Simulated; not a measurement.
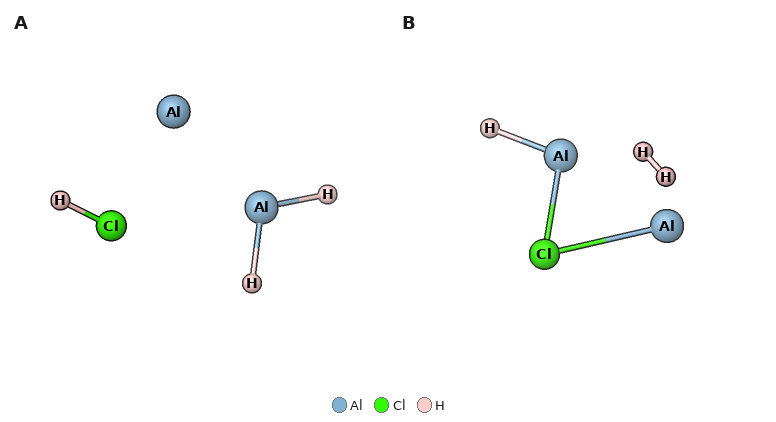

2 stationary structures of one formula. Geometries: PBE0-D4/def2-TZVP. Electronic energies: RHF-CCSD(T) (frozen core)/def2-TZVPP, without zero-point energy. No frequency run is at hand to confirm each as a minimum.

Question: Rank them by energy, lowest first.

Answer: B is lowest (C1); A lies 1.497 eV above it (Cs).

Of two timed runs behind this (CCSD(T)/def2-TZVPP; inputs of 6 atoms), the shorter needed 16 s of wall time and the longer 22 s, on 2 threads of Intel Xeon Platinum 8259CL. The hosts were shared, and the program was a development build.
